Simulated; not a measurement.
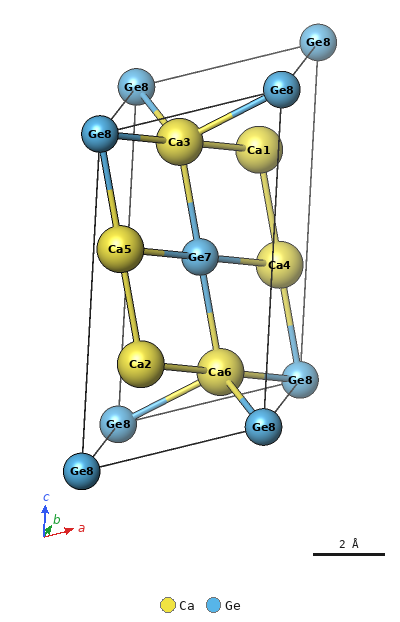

**Figure 1.** The structure (ball-and-stick view of the cell of the calculation, seen slightly off an axis; atoms are numbered from 1 in the order of the input).

**Single-point calculation, with input and output: Ca3Ge**

System: Ca3Ge (Fm-3m, 8 atoms in the cell).
Method: DFT PBE, scalar-relativistic, plane waves, PAW, no spin polarisation.

The structure was made by swapping elements on the sites of another compound; it need not be a known phase. It belongs to a series of runs on one base structure; here: anti-BiF3 (D0_3) type (Fm-3m, No. 225); cell x2. Figures and captions count atoms from 1; the log counts them from 0 in places.

## The program's output
```
Engine: dft, aarch64-unknown-linux-gnu
Pseudopotentials: kind: paw
Pseudopotential: Ca, paw, valence charge 10, recommended cutoff 420 eV (normal), Ca.paw
Pseudopotential: Ge, paw, valence charge 14, recommended cutoff 420 eV (normal), Ge.paw
Functional definition: PBE
  parameter kappa = 0.804
  parameter beta = 0.06672455060314922
  exchange = pbe_x(kappa = kappa, mu = beta*pi^2/3)
  correlation = pbe_c(beta = beta)
Crystal: 8 atoms, lattice volume = 238.552 Å³
Basis set: ecut = 420 eV, 4609 PW (Γ), exchange–correlation on 80×80×128 points (8 copies of the dense FFT grid, shifted against one another)
Bands: 53, of which v1, the nominal top of the filled ones, is band 44 counted from 1 (43 counted from 0)
Symmetry: 24 space group operations
Space group: Fm-3m (ITA 225), of the structure as read, at distance tolerance 6.2e-5 Å
k-points: 32 of 216
Non-local potential: Ca, projectors of the file, l = 0: 3, l = 1: 2, l = 2: 2
Non-local potential: Ge, projectors of the file, l = 0: 2, l = 1: 2, l = 2: 3, l = 3: 1
PAW form: soft (Blöchl's): semilocal exchange-correlation on the pseudo side does not see the compensation charge
PAW one-centre angular grid: Ca, 110 points (default); XC on 64 Gauss nodes
PAW one-centre angular grid: Ge, 590 points (default); XC on 64 Gauss nodes
Initial density: superposition of atomic densities (neutral atoms: chi_scale 0, normalization atom), corrected by the library's trained network
Initial wavefunctions: pseudopotential atomic-orbital guess
Functional: x = pbe(κ = 0.804, μ = 0.2195149727645171), c = pbe(β = 0.06672455060314922)
SCF iter   1: F=—  HF=-19492.218957 eV  |F-HF|=—  |Δ(HF+E_count)|=         —  Δρ=3.49e-3  dr2=1.04e-1  ethr=1.77e-3  ⟨swp⟩=12.7  Hψ=8033  notcnv=0
preconditioner: auto → Kerker (q_TF=auto, 2.311 Å⁻¹)  [metal: Δε(μ)=0.004 eV  Ē_g=3.748 eV  σ=0.100 eV  W_gap=0.02  n_scr=48 (ndim 8)  ℏωp=10.8 eV  f_vac=0.000  D(μ)=7.55/eV (n_scr^D=60)]
SCF iter   2: F=—  HF=-19492.207081 eV  |F-HF|=—  |Δ(HF+E_count)|=   1.19e-2  Δρ=2.23e-3  dr2=4.25e-2  ethr=1.18e-4  ⟨swp⟩=1.2  Hψ=1960  notcnv=0  defer=1
SCF iter   3: F=—  HF=-19492.200271 eV  |F-HF|=—  |Δ(HF+E_count)|=   6.81e-3  Δρ=8.17e-4  dr2=1.09e-3  ethr=4.83e-5  ⟨swp⟩=2.0  Hψ=1936  notcnv=0  defer=1
SCF iter   4: F=—  HF=-19492.199864 eV  |F-HF|=—  |Δ(HF+E_count)|=   4.07e-4  Δρ=3.76e-4  dr2=5.45e-4  ethr=1.24e-6  ⟨swp⟩=2.4  Hψ=2834  notcnv=0  defer=1
SCF iter   5: F=—  HF=-19492.199819 eV  |F-HF|=—  |Δ(HF+E_count)|=   4.47e-5  Δρ=1.33e-4  dr2=1.01e-4  ethr=6.19e-7  ⟨swp⟩=2.0  Hψ=2847  notcnv=0  defer=1
SCF iter   6: F=—  HF=-19492.199796 eV  |F-HF|=—  |Δ(HF+E_count)|=   2.32e-5  Δρ=3.36e-5  dr2=8.43e-6  ethr=1.14e-7  ⟨swp⟩=2.0  Hψ=1889  notcnv=0  defer=1
SCF iter   7: F=—  HF=-19492.200114 eV  |F-HF|=—  |Δ(HF+E_count)|=   3.18e-4  Δρ=8.26e-6  dr2=2.52e-7  ethr=9.58e-9  ⟨swp⟩=2.0  Hψ=2017  notcnv=0  defer=63
SCF iter   8: F=-19492.200114 eV  HF=-19492.200114 eV  |F-HF|=2.76e-9  |Δ(HF+E_count)|=   3.29e-8  Δρ=1.76e-6  dr2=1.27e-8  ethr=1.14e-10  ⟨swp⟩=10.7  Hψ=6814  notcnv=0
SCF 1 converged in 8 iterations: F = -19492.200114 eV  dr2 = 1.27e-8
  greatest PAW one-centre occupation: 0.998 electrons in one spin orbital (limit 2), on the Ge atom at site 7 (counted from 0), in its partial waves of l = 2
```

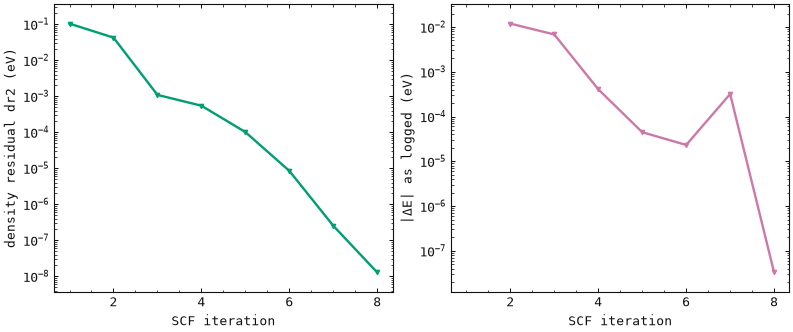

**Figure 2.** Convergence of the self-consistent field: density residual dr2 and size of the energy change against the SCF iteration. The residual falls at every step.

```
SCF converged after 8 iterations
Free energy (F): -19492.200114 eV
Harris-Foulkes:  -19492.200114 eV  (|F-HF|=2.76e-9)
Internal energy: -19492.163459 eV  (E = F + TS)
E sigma→0 (E₀):  -19492.181787 eV
Entropy (-TS):   -0.036655 eV (-4.582 meV/atom)
Fermi energy:    7.521958 eV
--- Per-component energies (eV) ---
  E_band       = -1206.177627
  E_kinetic    = 1885.779318
  E_local      = -9577.906698  (includes V_loc(G=0)·N_el)
  E_nonlocal   = 1217.050926
  E_hartree    = 3714.921713
  E_xc         = -971.057338
  E_vxc        = -1151.670373  (∫ρ·V_xc dr)
  E_paw        = -9187.603364  (= ΣΔE_a)
  E_vpaw       = -1009.272578  (= ΣTr[D̂ρ^β])
  E_aug_tail   = 0.000570  (compensation charges beyond the density's cutoff)
  E_ewald      = -6573.348586
  E_smearing   = -0.036655  (= −TS)
  E_closure    = -0.000000  (closes the sum)
  Σ components = -19492.200114   (vs F -19492.200114, Δ=0.00e0)
--- Forces (eV/Å), atoms counted from 1 ---
  atom   1  Ca     0.00000000     0.00000000     0.00000000
  atom   2  Ca     0.00000000     0.00000000     0.00000000
  atom   3  Ca    -0.00054479     0.00054479    -0.00054479
  atom   4  Ca    -0.00054479     0.00054479    -0.00054479
  atom   5  Ca     0.00054479    -0.00054479     0.00054479
  atom   6  Ca     0.00054479    -0.00054479     0.00054479
  atom   7  Ge    -0.00000000     0.00000000    -0.00000000
  atom   8  Ge    -0.00000000     0.00000000     0.00000000
  max |Σ_I F_I| component: 1.84e-17 eV/Å
--- Stress (GPa, compression-positive) ---
        0.036938       0.010085      -0.010085
        0.010085       0.036938       0.010085
       -0.010085       0.010085       0.036938
  P = ⅓ Tr σ = 0.0369 GPa (0.369 kbar)
--- Band table (eV; the first three rows and the last of 32) ---
  k-point 0: bands = ["-34.5470", "-34.5438", "-34.1615", "-34.1586", "-34.1575", "-34.1512", "-16.7104", "-16.7104", "-16.7102", "-16.7100", "-16.7100", "-16.7086", "-16.7030", "-16.7030", "-16.7028", "-16.7028", "-15.6197", "-15.6197", "-15.6076", "-15.6058", "-15.6056", "-15.6056", "-15.2220", "-15.2220", "-15.2219", "-15.1946", "-15.1931", "-15.1931", "-15.1688", "-15.1487", "-15.1487", "-15.1331", "-15.1331", "-15.1331", "-0.7070", "-0.2802", "4.0117", "5.9218", "5.9218", "6.0428", "6.0932", "6.0932", "6.0938", "7.4776", "7.4776", "7.6272", "8.1721", "8.2685", "8.2685", "8.3280", "8.3284", "8.3284", "8.4842"]
  k-point 1: bands = ["-34.5468", "-34.5440", "-34.1615", "-34.1595", "-34.1564", "-34.1515", "-16.7104", "-16.7104", "-16.7101", "-16.7100", "-16.7100", "-16.7087", "-16.7030", "-16.7030", "-16.7028", "-16.7028", "-15.6188", "-15.6188", "-15.6079", "-15.6066", "-15.6066", "-15.6063", "-15.2203", "-15.2203", "-15.2183", "-15.1955", "-15.1955", "-15.1901", "-15.1723", "-15.1472", "-15.1472", "-15.1369", "-15.1339", "-15.1339", "-0.6810", "-0.3120", "4.0816", "5.4964", "5.9303", "5.9303", "6.0773", "6.0773", "6.6899", "7.5277", "7.5277", "7.5662", "8.2029", "8.2029", "8.2737", "8.3328", "8.3328", "8.3453", "8.4700"]
  k-point 2: bands = ["-34.5462", "-34.5446", "-34.1614", "-34.1604", "-34.1548", "-34.1522", "-16.7103", "-16.7103", "-16.7101", "-16.7101", "-16.7098", "-16.7090", "-16.7030", "-16.7030", "-16.7029", "-16.7029", "-15.6163", "-15.6163", "-15.6092", "-15.6092", "-15.6084", "-15.6074", "-15.2155", "-15.2155", "-15.2085", "-15.2014", "-15.2014", "-15.1821", "-15.1780", "-15.1475", "-15.1436", "-15.1436", "-15.1361", "-15.1361", "-0.6083", "-0.3959", "4.2820", "5.0020", "5.9551", "5.9551", "6.0383", "6.0383", "7.2657", "7.5229", "7.6632", "7.6632", "8.0444", "8.0444", "8.2036", "8.3490", "8.3490", "8.4287", "8.4287"]
  k-point 31: bands = ["-34.5430", "-34.5430", "-34.1586", "-34.1586", "-34.1583", "-34.1583", "-16.7096", "-16.7096", "-16.7093", "-16.7093", "-16.7090", "-16.7090", "-16.7030", "-16.7030", "-16.7030", "-16.7030", "-15.6328", "-15.6328", "-15.6190", "-15.6190", "-15.6058", "-15.6058", "-15.2283", "-15.2283", "-15.1815", "-15.1815", "-15.1718", "-15.1718", "-15.1601", "-15.1601", "-15.1537", "-15.1537", "-15.1433", "-15.1433", "-0.2137", "-0.2137", "4.5724", "4.5724", "4.9771", "4.9771", "5.8575", "5.8575", "7.0137", "7.0137", "8.2145", "8.2145", "8.3674", "8.3674", "8.7391", "8.7391", "8.9150", "8.9150", "9.0251"]
```

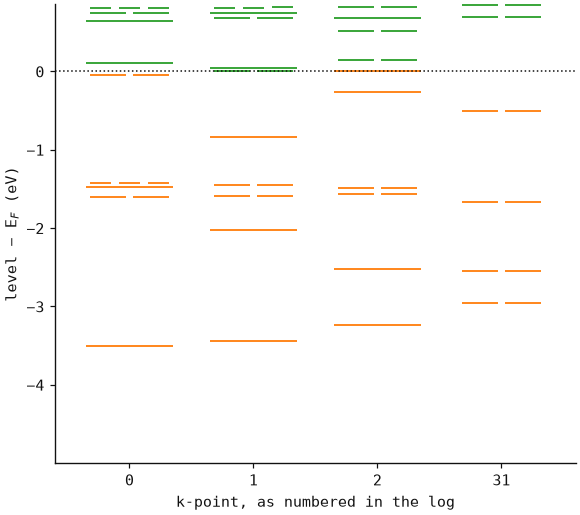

**Figure 3.** Kohn–Sham levels near the Fermi level (dotted) at the few k-points that the log prints; levels within 0.02 eV of each other stand side by side. The system is metallic on the full mesh.

This output came from the following input.

## Input file
```yaml
crystal:
  lattice:
    - [0.0, 3.9069775601, 3.9069775601]
    - [3.9069775601, 3.9069775601, 0.0]
    - [-3.9069775601, 7.8139551202, -3.9069775601]
  atoms:
    - { symbol: Ca, position: [0.75, 0.75, 0.75] }
    - { symbol: Ca, position: [0.25, 0.25, 0.25] }
    - { symbol: Ca, position: [0.375, 0.375, 0.875] }
    - { symbol: Ca, position: [0.875, 0.875, 0.375] }
    - { symbol: Ca, position: [0.125, 0.125, 0.625] }
    - { symbol: Ca, position: [0.625, 0.625, 0.125] }
    - { symbol: Ge, position: [0.5, 0.5, 0.5] }
    - { symbol: Ge, position: [0.0, 0.0, 0.0] }
basis:
  ecutwfc: 420
kpoints:
  mp_grid: { grid: [6, 6, 6] }
hamiltonian:
  xc: pbe
scf:
  occupations: { method: gaussian, width: 0.1 }
output:
  forces: true
  stress: true
  eigenvalues: true
```

Launched with:
```bash
dft run input.yaml --threads 1 --pin off --max-ram 2560MiB --backend cpu --events-out ev --progress --plain --runs-dir out
```

## Summary

| quantity | value |
| --- | --- |
| outcome | converged |
| space group (tolerance 0.01 Å) | Fm-3m (225) |
| electrons treated | 88 |
| free energy | −19492.2001 eV |
| Fermi energy | 7.522 eV |
| gap on the k-point mesh | none (metallic) |
| pressure | 0.04 GPa |
| largest force (length of the vector) | 0.001 eV/Å |
| hardware | 1 thread of Arm Neoverse V2, 24 GiB of memory available, shared host |
| wall time | 21 s |
| peak memory | 0.6 GiB |
